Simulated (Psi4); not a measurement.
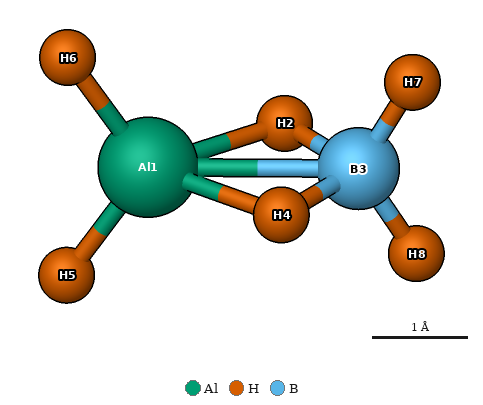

Figure 1. The structure as given in the input (ball-and-stick view, seen at a tilt; atoms are numbered from 1 in the order of the input). Sticks mark near contacts. Bond lengths as drawn: Al–B 2.22 Å, Al–H 1.55 to 1.76 Å and B–H 1.18 to 1.30 Å.

# Single-point calculation, with input and output: AlBH₆

The run: single-point calculation of AlBH₆ (H2Al(BH4)). Method and program: HF/jun-cc-pVTZ, RHF (Psi4 1.11).

The geometry comes from this level: GFN2-xTB.

## Input file (calc.in)
```
memory 1600 MB

molecule geom {
  Al    -0.872330    -0.514150    -0.478720
  H      0.096830     0.945450    -0.494590
  B      0.854410     0.502140     0.466870
  H      0.387400    -0.681460     0.733140
  H     -0.754240    -1.432160    -1.724810
  H     -2.325190    -0.376490     0.049730
  H      0.669960     1.182470     1.410950
  H      1.943150     0.374200     0.037420
  symmetry c1
}

set {
  puream   true
  scf_type df
}

E, wfn = energy("hf/jun-cc-pVTZ", return_wfn=True)
```

Command:
```bash
psi4 -i calc.in -o calc.out -n 1
```

## Output
```
Psi4 1.11 release

   => Loading Basis Set <=

    Name: JUN-CC-PVTZ
    Role: ORBITAL
    Keyword: BASIS

         ---------------------------------------------------------
                                   SCF
                              RHF Reference
                        1 Threads,   1525 MiB Core
         ---------------------------------------------------------

  ==> Geometry <==

    Molecular point group: c1
    Full point group: C1

    Geometry (in Angstrom), charge = 0, multiplicity = 1:

       Center              X                  Y                   Z               Mass
    ------------   -----------------  -----------------  -----------------  -----------------
         AL          -0.551871288099    -0.324943396070    -0.302399744981    26.981538530000
         H            0.417288711901     1.134656603930    -0.318269744981     1.007825032230
         B            1.174868711901     0.691346603930     0.643190255019    11.009305360000
         H            0.707858711901    -0.492253396070     0.909460255019     1.007825032230
         H           -0.433781288099    -1.242953396070    -1.548489744981     1.007825032230
         H           -2.004731288099    -0.187283396070     0.226050255019     1.007825032230
         H            0.990418711901     1.371676603930     1.587270255019     1.007825032230
         H            2.263608711901     0.563406603930     0.213740255019     1.007825032230

  Running in c1 symmetry.

  Rotational constants: A =      2.21100  B =      0.30390  C =      0.28658 [cm^-1]
  Rotational constants: A =  66284.20915  B =   9110.78569  C =   8591.51039 [MHz]
  Nuclear repulsion =   50.055727267243114

  Charge       = 0
  Multiplicity = 1
  Electrons    = 24
  Nalpha       = 12
  Nbeta        = 12

  ==> Algorithm <==

  SCF Algorithm Type is DF.
  DIIS enabled.
  MOM disabled.
  Fractional occupation disabled.
  Guess Type is SAD.
  Energy threshold   = 1.00e-06
  Density threshold  = 1.00e-06
  Integral threshold = 1.00e-12

  ==> Primary Basis <==

  Basis Set: JUN-CC-PVTZ
    Blend: JUN-CC-PVTZ
    Number of shells: 64
    Number of basis functions: 166
    Number of Cartesian functions: 184
    Spherical Harmonics?: true
    Max angular momentum: 3

   => Loading Basis Set <=

    Name: (JUN-CC-PVTZ AUX)
    Role: JKFIT
    Keyword: DF_BASIS_SCF

  ==> Integral Setup <==

  DFHelper Memory: AOs need 0.090 GiB; user supplied 1.118 GiB.
  SCF_SUBTYPE=INCORE selected. In-core MEM_DF algorithm will be used.
  Using in-core AOs.

  ==> MemDFJK: Density-Fitted J/K Matrices <==

    J tasked:                   Yes
    K tasked:                   Yes
    wK tasked:                   No
    Memory [MiB]:              1144
    Algorithm:                 Core
    Schwarz Cutoff:           1E-12
    Mask sparsity (%):       1.3645
    Fitting Condition:        1E-10

   => Auxiliary Basis Set <=

  Basis Set: (JUN-CC-PVTZ AUX)
    Blend: JUN-CC-PVTZ-JKFIT
    Number of shells: 130
    Number of basis functions: 412
    Number of Cartesian functions: 491
    Spherical Harmonics?: true
    Max angular momentum: 4

  Minimum eigenvalue in the overlap matrix is 4.7139071061E-04.
  Reciprocal condition number of the overlap matrix is 5.3602958369E-05.
    Using symmetric orthogonalization.

  ==> Pre-Iterations <==

  SCF Guess: Superposition of Atomic Densities via on-the-fly atomic UHF (no occupation information).

   -------------------------
    Irrep   Nso     Nmo
   -------------------------
     A        166     166
   -------------------------
    Total     166     166
   -------------------------

  ==> Iterations <==

                           Total Energy        Delta E     RMS |[F,P]|

   @DF-RHF iter SAD:  -269.37998497701847   -2.69380e+02   0.00000e+00
   @DF-RHF iter   1:  -270.03159448126848   -6.51610e-01   1.48258e-03 ADIIS/DIIS
   @DF-RHF iter   2:  -270.07799364815395   -4.63992e-02   4.44899e-04 ADIIS/DIIS
   @DF-RHF iter   3:  -270.08260790589816   -4.61426e-03   1.19313e-04 ADIIS/DIIS
   @DF-RHF iter   4:  -270.08325043881166   -6.42533e-04   1.66274e-05 DIIS
   @DF-RHF iter   5:  -270.08326090093976   -1.04621e-05   3.92155e-06 DIIS
   @DF-RHF iter   6:  -270.08326150791436   -6.06975e-07   8.27785e-07 DIIS
  Energy and wave function converged.

  ==> Post-Iterations <==

    Orbital Energies [Eh]
    ---------------------

    Doubly Occupied:

       1A    -58.498405     2A     -7.591805     3A     -4.913179
       4A     -3.228173     5A     -3.226643     6A     -3.226263
       7A     -0.798308     8A     -0.572132     9A     -0.520970
      10A     -0.497001    11A     -0.489398    12A     -0.436432

    Virtual:

      13A      0.025020    14A      0.030029    15A      0.037305
      16A      0.038445    17A      0.061980    18A      0.062084
      19A      0.067279    20A      0.072446    21A      0.093533
      22A      0.101762    23A      0.103740    24A      0.132370
      25A      0.137696    26A      0.149066    27A      0.169297
      28A      0.174924    29A      0.196877    30A      0.201987
      31A      0.210633    32A      0.211625    33A      0.216509
      34A      0.229585    35A      0.253723    36A      0.286928
      37A      0.292596    38A      0.313425    39A      0.322329
      40A      0.362730    41A      0.371591    42A      0.394636
      43A      0.401533    44A      0.431869    45A      0.432142
      46A      0.450682    47A      0.456433    48A      0.474666
      49A      0.484272    50A      0.525613    51A      0.589505
      52A      0.592952    53A      0.623742    54A      0.630280
      55A      0.662317    56A      0.698473    57A      0.712008
      58A      0.810313    59A      0.821645    60A      0.841733
      61A      0.885942    62A      0.907394    63A      0.911856
      64A      0.917478    65A      0.957025    66A      0.965670
      67A      0.993279    68A      1.002020    69A      1.025546
      70A      1.046565    71A      1.069636    72A      1.126538
      73A      1.157503    74A      1.158089    75A      1.174540
      76A      1.234863    77A      1.250934    78A      1.309824
      79A      1.332172    80A      1.380900    81A      1.403049
      82A      1.420445    83A      1.480627    84A      1.490836
      85A      1.522281    86A      1.576311    87A      1.614832
      88A      1.651548    89A      1.657135    90A      1.743936
      91A      1.778261    92A      1.831628    93A      1.850862
      94A      1.860748    95A      2.124324    96A      2.126459
      97A      2.171663    98A      2.287313    99A      2.309104
     100A      2.326327   101A      2.375851   102A      2.427703
     103A      2.497979   104A      2.511471   105A      2.516505
     106A      2.583349   107A      2.635856   108A      2.806370
     109A      2.847783   110A      2.926567   111A      3.174190
     112A      3.192783   113A      3.287050   114A      3.293029
     115A      3.369082   116A      3.477068   117A      3.499220
     118A      3.547419   119A      3.569218   120A      3.575698
     121A      3.593726   122A      3.635663   123A      3.640054
     124A      3.677496   125A      3.730735   126A      3.823432
     127A      3.838441   128A      3.856558   129A      3.919107
     130A      3.989658   131A      4.003632   132A      4.030836
     133A      4.123420   134A      4.184065   135A      4.254430
     136A      4.276620   137A      4.295306   138A      4.297318
     139A      4.304738   140A      4.326397   141A      4.388731
     142A      4.390143   143A      4.402862   144A      4.417909
     145A      4.460984   146A      4.481981   147A      4.488532
     148A      4.563195   149A      4.564021   150A      4.629031
     151A      4.673566   152A      4.799198   153A      4.816786
     154A      4.911101   155A      4.914570   156A      4.946925
     157A      5.005282   158A      5.012297   159A      5.095413
     160A      5.108900   161A      5.349222   162A      5.360260
     163A      5.376805   164A      5.452529   165A      5.556722
     166A     12.575318

    Final Occupation by Irrep:
              A
    DOCC [    12 ]
    NA   [    12 ]
    NB   [    12 ]

  @DF-RHF Final Energy:  -270.08326150791436

   => Energetics <=

    Nuclear Repulsion Energy =             50.0557272672431139
    One-Electron Energy =                -472.2806752148923124
    Two-Electron Energy =                 152.1416864397347979
    Total Energy =                       -270.0832615079143579

Computation Completed

Properties will be evaluated at   0.000000,   0.000000,   0.000000 [a0]

Properties computed using the SCF density matrix

 Multipole Moments:

 ------------------------------------------------------------------------------------
     Multipole            Electronic (a.u.)      Nuclear  (a.u.)        Total (a.u.)
 ------------------------------------------------------------------------------------

 L = 1.  Multiply by 2.5417464519 to convert [e a0] to [Debye]
 Dipole X            :         -1.3738402            1.2107080           -0.1631322
 Dipole Y            :         -0.8186161            0.7175640           -0.1010522
 Dipole Z            :         -0.7676945            0.6699384           -0.0977561
 Magnitude           :                                                    0.2153600

 ------------------------------------------------------------------------------------

	total time  =          1 seconds =       0.02 minutes

    Psi4 run time: 0:00:01.04
```

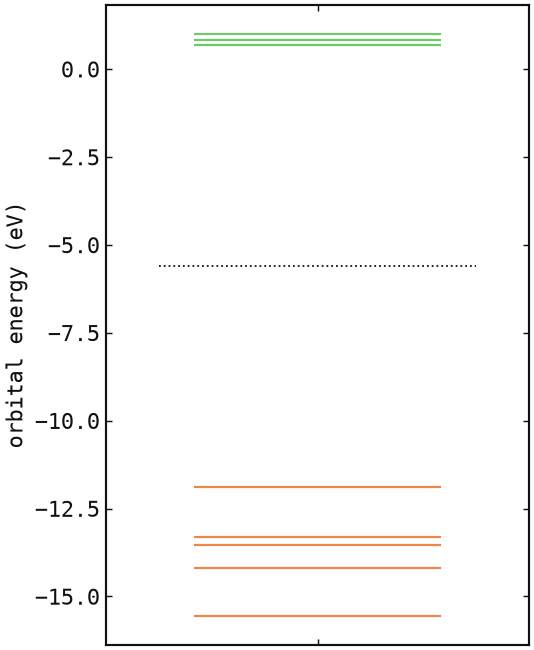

Figure 2. Orbital energies near the frontier; the dotted line parts filled from empty levels, and levels within 0.02 eV of each other stand side by side. Highest filled −11.88 eV, lowest empty 0.68 eV, 12.56 eV apart.

## Key numbers

- outcome: converged
- total energy: −270.083262 hartree
- basis functions: 166
- HOMO: −11.88 eV
- LUMO: 0.68 eV
- dipole moment: 0.55 D
- hardware: 1 thread of AMD EPYC (Zen 5), 16 GiB of memory available, shared host
- wall time: 1.6 s
- peak memory: 0.36 GiB
